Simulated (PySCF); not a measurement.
# Solver options tried on SH, part 3 of 3

PySCF 2.14.0; each run moves one setting of the base script, with the edits that it forces.

## Step 5: Damping 0.95

Run 3 changes damping: none → 0.95.

The input, input.py:

```python
from pyscf import gto, scf

mol = gto.M(
    atom='H 0 0 0; S 0 0 1.24',
    basis='def2-tzvpp',
    charge=0,
    spin=1,
    verbose=4,
)
mf = scf.UHF(mol)
mf.damp = 0.95
mf.diis_start_cycle = 8
mf.kernel()
mf.analyze()
print('orbital energies (hartree):', [e[max(0, n-3):n+3].round(4) for e, n in zip(mf.mo_energy, mol.nelec)])
```

Started as:

```console
> OMP_NUM_THREADS=1 python input.py
```

The log of the run:

```text
[... 23 set-up lines left out, the same as in an earlier log ...]
damping factor = 0.95
[... 2 set-up lines left out, the same as in an earlier log ...]
diis_start_cycle = 8
[... 9 set-up lines left out, the same as in an earlier log ...]
init E= -397.922303248593
[... the frontier-level lines of each cycle are left out ...]

cycle= 1 E= -398.076952204399  delta_E= -0.155  |g|= 0.141  |ddm|= 0.691
cycle= 2 E= -398.078338058851  delta_E= -0.00139  |g|= 0.134  |ddm|= 0.00712
cycle= 3 E= -398.079588901947  delta_E= -0.00125  |g|= 0.128  |ddm|= 0.00673
cycle= 4 E= -398.080720144327  delta_E= -0.00113  |g|= 0.122  |ddm|= 0.00637
cycle= 5 E= -398.081745185304  delta_E= -0.00103  |g|= 0.116  |ddm|= 0.00605
cycle= 6 E= -398.082675705243  delta_E= -0.000931  |g|= 0.111  |ddm|= 0.00574
cycle= 7 E= -398.083521911547  delta_E= -0.000846  |g|= 0.106  |ddm|= 0.00546
cycle= 8 E= -398.09234320064  delta_E= -0.00882  |g|= 0.0383  |ddm|= 0.097
cycle= 9 E= -398.093461523449  delta_E= -0.00112  |g|= 0.0149  |ddm|= 0.0376
cycle= 10 E= -398.093689128122  delta_E= -0.000228  |g|= 0.00623  |ddm|= 0.0154
cycle= 11 E= -398.093745605299  delta_E= -5.65e-05  |g|= 0.0014  |ddm|= 0.0106
cycle= 12 E= -398.093749479137  delta_E= -3.87e-06  |g|= 0.000471  |ddm|= 0.0028
cycle= 13 E= -398.09374998677  delta_E= -5.08e-07  |g|= 0.000183  |ddm|= 0.00105
cycle= 14 E= -398.093750056816  delta_E= -7e-08  |g|= 6.79e-05  |ddm|= 0.000437
cycle= 15 E= -398.093750066824  delta_E= -1e-08  |g|= 2.42e-05  |ddm|= 0.00018
cycle= 16 E= -398.093750068256  delta_E= -1.43e-09  |g|= 7.17e-06  |ddm|= 6.37e-05
cycle= 17 E= -398.093750068375  delta_E= -1.19e-10  |g|= 1.92e-06  |ddm|= 1.84e-05
Extra cycle  E= -398.093750068379  delta_E= -4.49e-12  |g|= 1.07e-06  |ddm|= 1.98e-06
converged SCF energy = -398.093750068379  <S^2> = 0.76382536  2S+1 = 2.0137779
**** SCF Summaries ****
Total Energy =                        -398.093750068379336
Nuclear Repulsion Energy =               6.828093044129034
One-electron Energy =                 -563.708699397638270
Two-electron Energy =                  158.786856285129886
Two-electron Coulomb Energy =          184.201351118605828
DFT Exchange-Correlation Energy =      -25.414494833475942
**** MO energy ****
                             alpha | beta                alpha | beta
MO #1   energy= -91.9773096046434  | -91.9674388481171  occ= 1 | 1
MO #2   energy= -8.98363244838546  | -8.97391579672829  occ= 1 | 1
MO #3   energy= -6.67960777946841  | -6.6568478923548   occ= 1 | 1
MO #4   energy= -6.66165972165151  | -6.65429783318629  occ= 1 | 1
MO #5   energy= -6.65963371308906  | -6.63778737882305  occ= 1 | 1
MO #6   energy= -1.00480964759608  | -0.915997262212887 occ= 1 | 1
MO #7   energy= -0.566989380918567 | -0.54436502054094  occ= 1 | 1
MO #8   energy= -0.470029146002133 | -0.379818428596952 occ= 1 | 1
MO #9   energy= -0.400850496093891 | 0.00840862560103872 occ= 1 | 0
MO #10  energy= 0.148808278469168  | 0.157647198207023  occ= 0 | 0
MO #11  energy= 0.289952204402649  | 0.306414004494446  occ= 0 | 0
MO #12  energy= 0.384712120948546  | 0.422236209046719  occ= 0 | 0
MO #13  energy= 0.41580832444901   | 0.452688843679794  occ= 0 | 0
MO #14  energy= 0.44277115854174   | 0.457915733208285  occ= 0 | 0
MO #15  energy= 0.455203370201282  | 0.494288530648188  occ= 0 | 0
MO #16  energy= 0.4919800332715    | 0.526576122027762  occ= 0 | 0
MO #17  energy= 0.497960548337316  | 0.571887825360074  occ= 0 | 0
MO #18  energy= 0.501899494100361  | 0.574444184037523  occ= 0 | 0
MO #19  energy= 0.668576735370266  | 0.688297525414232  occ= 0 | 0
MO #20  energy= 0.855537227706179  | 0.86893482350731   occ= 0 | 0
MO #21  energy= 1.04874357615985   | 1.06867137050377   occ= 0 | 0
MO #22  energy= 1.06939432303539   | 1.07066267215255   occ= 0 | 0
MO #23  energy= 1.40376330489666   | 1.41958135909679   occ= 0 | 0
MO #24  energy= 1.68530992989427   | 1.72021410826301   occ= 0 | 0
MO #25  energy= 1.7162731507905    | 1.72417868829361   occ= 0 | 0
MO #26  energy= 1.71697803803656   | 1.75140282641592   occ= 0 | 0
MO #27  energy= 1.72051452712512   | 1.75147432114427   occ= 0 | 0
MO #28  energy= 1.88622326245092   | 1.89462597605123   occ= 0 | 0
MO #29  energy= 1.88747510567514   | 1.91895523013496   occ= 0 | 0
MO #30  energy= 1.88819523021134   | 1.91923794203585   occ= 0 | 0
MO #31  energy= 1.90670335618204   | 1.95347085974731   occ= 0 | 0
MO #32  energy= 1.90691464474812   | 1.95347449833295   occ= 0 | 0
MO #33  energy= 2.02433232118234   | 2.03085132866138   occ= 0 | 0
MO #34  energy= 2.02897512984965   | 2.08420993022434   occ= 0 | 0
MO #35  energy= 2.07713712634949   | 2.09257459168538   occ= 0 | 0
MO #36  energy= 2.19339689322113   | 2.22996606600249   occ= 0 | 0
MO #37  energy= 2.23113396219457   | 2.23453905639832   occ= 0 | 0
MO #38  energy= 2.41264421281539   | 2.41898694328876   occ= 0 | 0
MO #39  energy= 2.96327049318641   | 2.96722779611413   occ= 0 | 0
MO #40  energy= 3.61315747817512   | 3.61706775071236   occ= 0 | 0
MO #41  energy= 3.61334258121207   | 3.61708774738069   occ= 0 | 0
MO #42  energy= 3.9691999954139    | 3.97275334300905   occ= 0 | 0
MO #43  energy= 3.98028539992639   | 3.9785578241621    occ= 0 | 0
MO #44  energy= 4.35874661863544   | 4.36467987649907   occ= 0 | 0
MO #45  energy= 4.37265233662495   | 4.37265247458884   occ= 0 | 0
MO #46  energy= 4.39328544955445   | 4.39327116471639   occ= 0 | 0
MO #47  energy= 5.10454123728063   | 5.10699072597109   occ= 0 | 0
MO #48  energy= 7.19280504096526   | 7.20356031838889   occ= 0 | 0
MO #49  energy= 7.19317801620256   | 7.2037234478798    occ= 0 | 0
MO #50  energy= 7.322314474951     | 7.33376943745411   occ= 0 | 0
MO #51  energy= 7.3453335612083    | 7.34698139348438   occ= 0 | 0
MO #52  energy= 7.60407896155919   | 7.60997916655957   occ= 0 | 0
MO #53  energy= 9.47826526267589   | 9.51557888947236   occ= 0 | 0
MO #54  energy= 9.51065896677773   | 9.51657697937099   occ= 0 | 0
MO #55  energy= 9.9376941005729    | 9.94290570395194   occ= 0 | 0
MO #56  energy= 20.9575071079315   | 20.969534140242    occ= 0 | 0

To work with the spin densities directly, `use mulliken_meta_spin()` only printing them here.

 ** Mulliken spin pop alpha/beta on meta-lowdin orthogonal AOs **
 ** Mulliken Spin Density (per AO)  **
spin_pop of  0 H 1s       -0.02163
spin_pop of  0 H 2s       -0.00042
spin_pop of  0 H 3s        0.00011
spin_pop of  0 H 2px       0.00044
spin_pop of  0 H 2py       0.00002
spin_pop of  0 H 2pz       0.00012
spin_pop of  0 H 3px       0.00001
spin_pop of  0 H 3py      -0.00000
spin_pop of  0 H 3pz      -0.00003
spin_pop of  0 H 3dxy     -0.00000
spin_pop of  0 H 3dyz      0.00001
spin_pop of  0 H 3dz^2     0.00001
spin_pop of  0 H 3dxz      0.00002
spin_pop of  0 H 3dx2-y2   -0.00000
spin_pop of  1 S 1s       -0.00000
spin_pop of  1 S 2s        0.00000
spin_pop of  1 S 3s        0.03081
spin_pop of  1 S 4s       -0.00020
spin_pop of  1 S 5s        0.00002
spin_pop of  1 S 2px       0.00007
spin_pop of  1 S 2py       0.00000
spin_pop of  1 S 2pz       0.00000
spin_pop of  1 S 3px       0.93587
spin_pop of  1 S 3py       0.06227
spin_pop of  1 S 3pz      -0.01106
spin_pop of  1 S 4px       0.00014
spin_pop of  1 S 4py      -0.00057
spin_pop of  1 S 4pz       0.00040
spin_pop of  1 S 5px       0.00003
spin_pop of  1 S 5py      -0.00001
spin_pop of  1 S 5pz       0.00002
spin_pop of  1 S 6px       0.00004
spin_pop of  1 S 6py      -0.00002
spin_pop of  1 S 6pz       0.00004
spin_pop of  1 S 3dxy     -0.00012
spin_pop of  1 S 3dyz      0.00058
spin_pop of  1 S 3dz^2     0.00260
spin_pop of  1 S 3dxz      0.00068
spin_pop of  1 S 3dx2-y2   -0.00041
spin_pop of  1 S 4dxy      0.00000
spin_pop of  1 S 4dyz      0.00000
spin_pop of  1 S 4dz^2    -0.00007
spin_pop of  1 S 4dxz      0.00001
spin_pop of  1 S 4dx2-y2    0.00000
spin_pop of  1 S 5dxy     -0.00000
spin_pop of  1 S 5dyz      0.00001
spin_pop of  1 S 5dz^2    -0.00002
spin_pop of  1 S 5dxz      0.00002
spin_pop of  1 S 5dx2-y2   -0.00001
spin_pop of  1 S 4f-3      0.00025
spin_pop of  1 S 4f-2      0.00002
spin_pop of  1 S 4f-1     -0.00012
spin_pop of  1 S 4f+0     -0.00023
spin_pop of  1 S 4f+1     -0.00001
spin_pop of  1 S 4f+2      0.00007
spin_pop of  1 S 4f+3      0.00025
 ** Mulliken Spin Density (per atom)  **
spin density of  0 H =     -0.02134
spin density of  1 S =      1.02134
 ** Mulliken pop alpha/beta on meta-lowdin orthogonal AOs **
 ** Mulliken pop       alpha | beta **
pop of  0 H 1s        0.43718 | 0.45881
pop of  0 H 2s        0.00816 | 0.00857
pop of  0 H 3s        0.00089 | 0.00078
pop of  0 H 2px       0.00050 | 0.00006
pop of  0 H 2py       0.00090 | 0.00088
pop of  0 H 2pz       0.00338 | 0.00326
pop of  0 H 3px       0.00001 | 0.00000
pop of  0 H 3py       0.00001 | 0.00001
pop of  0 H 3pz       0.00043 | 0.00046
pop of  0 H 3dxy      0.00000 | 0.00000
pop of  0 H 3dyz      0.00002 | 0.00000
pop of  0 H 3dz^2     0.00045 | 0.00044
pop of  0 H 3dxz      0.00002 | 0.00000
pop of  0 H 3dx2-y2    0.00001 | 0.00001
pop of  1 S 1s        1.00000 | 1.00000
pop of  1 S 2s        0.99998 | 0.99998
pop of  1 S 3s        0.91444 | 0.88363
pop of  1 S 4s        0.00318 | 0.00338
pop of  1 S 5s        0.00005 | 0.00003
pop of  1 S 2px       1.00000 | 0.99993
pop of  1 S 2py       1.00000 | 0.99999
pop of  1 S 2pz       0.99999 | 0.99999
pop of  1 S 3px       0.99819 | 0.06231
pop of  1 S 3py       0.99743 | 0.93515
pop of  1 S 3pz       0.61264 | 0.62370
pop of  1 S 4px       0.00020 | 0.00006
pop of  1 S 4py       0.00033 | 0.00090
pop of  1 S 4pz       0.00521 | 0.00481
pop of  1 S 5px       0.00004 | 0.00001
pop of  1 S 5py       0.00005 | 0.00006
pop of  1 S 5pz       0.00017 | 0.00016
pop of  1 S 6px       0.00005 | 0.00001
pop of  1 S 6py       0.00001 | 0.00002
pop of  1 S 6pz       0.00021 | 0.00017
pop of  1 S 3dxy      0.00039 | 0.00051
pop of  1 S 3dyz      0.00091 | 0.00033
pop of  1 S 3dz^2     0.01137 | 0.00877
pop of  1 S 3dxz      0.00071 | 0.00002
pop of  1 S 3dx2-y2    0.00126 | 0.00167
pop of  1 S 4dxy      0.00000 | 0.00000
pop of  1 S 4dyz      0.00001 | 0.00001
pop of  1 S 4dz^2     0.00015 | 0.00023
pop of  1 S 4dxz      0.00001 | 0.00000
pop of  1 S 4dx2-y2    0.00000 | 0.00000
pop of  1 S 5dxy      0.00000 | 0.00000
pop of  1 S 5dyz      0.00002 | 0.00001
pop of  1 S 5dz^2     0.00005 | 0.00007
pop of  1 S 5dxz      0.00002 | 0.00000
pop of  1 S 5dx2-y2    0.00000 | 0.00001
pop of  1 S 4f-3      0.00025 | 0.00001
pop of  1 S 4f-2      0.00002 | 0.00000
pop of  1 S 4f-1      0.00006 | 0.00018
pop of  1 S 4f+0      0.00032 | 0.00055
pop of  1 S 4f+1      0.00000 | 0.00001
pop of  1 S 4f+2      0.00007 | 0.00001
pop of  1 S 4f+3      0.00025 | 0.00001
In total             9.00000 | 8.00000
 ** Mulliken atomic charges   ( Nelec_alpha | Nelec_beta ) **
charge of  0H =      0.07477  (     0.45195      0.47329 )
charge of  1S =     -0.07477  (     8.54805      7.52671 )
Dipole moment(X, Y, Z, Debye): -0.00000, -0.00000, -0.91717
orbital energies (hartree): [array([-0.567 , -0.47  , -0.4009,  0.1488,  0.29  ,  0.3847]), array([-0.916 , -0.5444, -0.3798,  0.0084,  0.1576,  0.3064])]
```

It took 1.2 s on 1 thread of Arm Neoverse V1, shared host.

This run: E(SCF) = -398.093750 Eh (no change), 17 cycles, ⟨S²⟩ = 0.764, μ = 0.92 D.

The script also starts DIIS later, which adds to the count of cycles.

## Step 6: Comparison

What follows sums up all 3 parts.

| run | E(SCF) (hartree) | from base (eV) | cycles | gap, α spin (eV) | SCF dipole (D) |
| --- | --- | --- | --- | --- | --- |
| base | -398.093750 | 0 | 11 | 14.96 | 0.92 |
| level shift 1 hartree | -398.093750 | 0.0000 | 18 | 14.96 | 0.92 |
| second-order solver on | -398.093750 | 0.0000 | 2 macro | 14.96 | 0.92 |
| damping 0.95 | -398.093750 | 0.0000 | 17 | 14.96 | 0.92 |

Wall time on 1 thread of Arm Neoverse V1, shared host, start-up included: base 1.1 s; level shift 1 hartree 1.2 s; second-order solver on 1.1 s; damping 0.95 1.2 s.

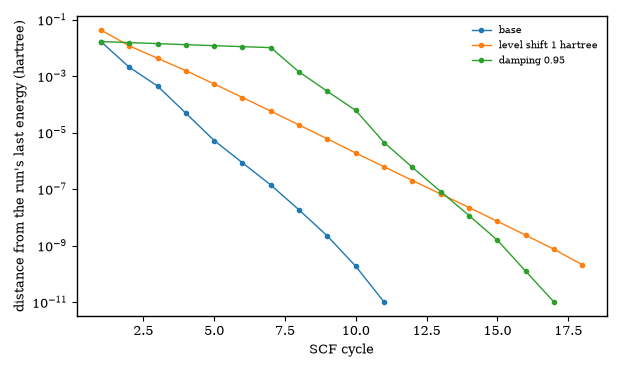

How each run approaches its own final energy.

The SCF energy stays the same, to the digits that matter, with level shift 1 hartree or second-order solver on or damping 0.95. The base needs 11 cycles and the run with level shift 1 hartree needs 18.
